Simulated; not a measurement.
The germanium ion Ge³⁺ in the configuration [Ar] 3d9.75 4s1.25 (3d: 5 up, 4.75 down, 4s: 1 up, 0.25 down). Theory: non-relativistic Kohn-Sham, TPSS, spin-polarised, spherical densities, point nucleus (computed with the in-house radial solver).

Wanted: the radial probability densities P² of 4s up, 3d up and 3p up.

3p up: outer maximum at 0.546 bohr, ⟨r⟩ = 0.649 bohr, 1 node, eigenvalue −151.7 eV; 3d up: outer maximum at 0.501 bohr, ⟨r⟩ = 0.716 bohr, 0 nodes, eigenvalue −66.4 eV; 4s up: outer maximum at 1.63 bohr, ⟨r⟩ = 1.85 bohr, 3 nodes, eigenvalue −41.0 eV.

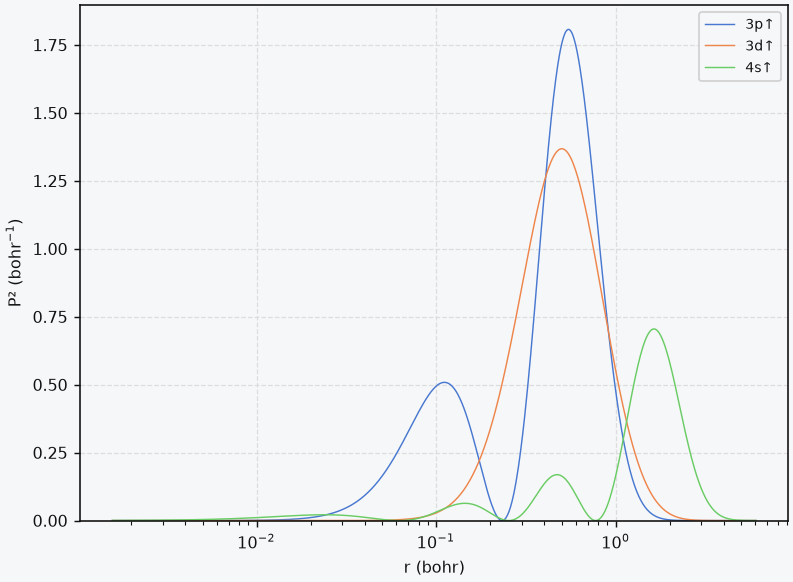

Timing: the run behind this took 0.23 s (wall time) on one thread (processor not recorded).
